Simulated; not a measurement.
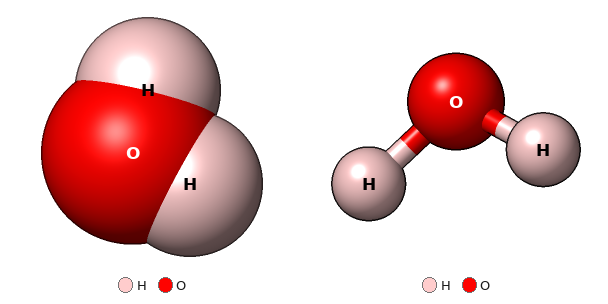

Two views of one molecule.

Computed geometry: PBE0-D4/def2-TZVP optimisation.

Count the atoms of each element.

H2O, 3 atoms: 2 hydrogen and 1 oxygen.

Which point group does it belong to?

C2v.

Count the bonded pairs by element.

2 O–H. Sticks follow a distance rule.

Run time: the PBE0-D4/def2-TZVP relaxation behind this (3 atoms in its input) took 0.55 s of wall time on 4 threads of Arm Neoverse V2. The host was shared, and the program was a development build.
